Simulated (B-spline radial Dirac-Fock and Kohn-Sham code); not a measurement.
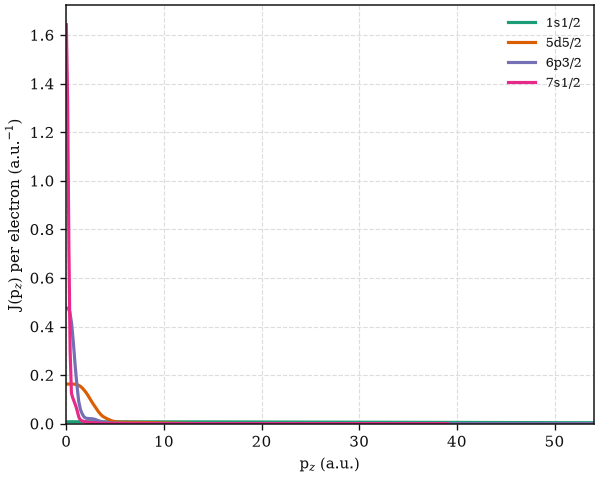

Compton profiles of the subshells 1s1/2, 5d5/2, 6p3/2 and 7s1/2, per electron. The figure is for Ac⁺. Computed with a B-spline radial atomic code: the impulse approximation on Dirac–Fock orbitals (average of configuration).

Which of the subshells shown has the highest J(0), and what does that say?

Answer. 7s1/2, J(0) = 1.64 a.u.⁻¹. J(0) is half the mean of 1/p, so of those shown it has the most weight at low momentum.
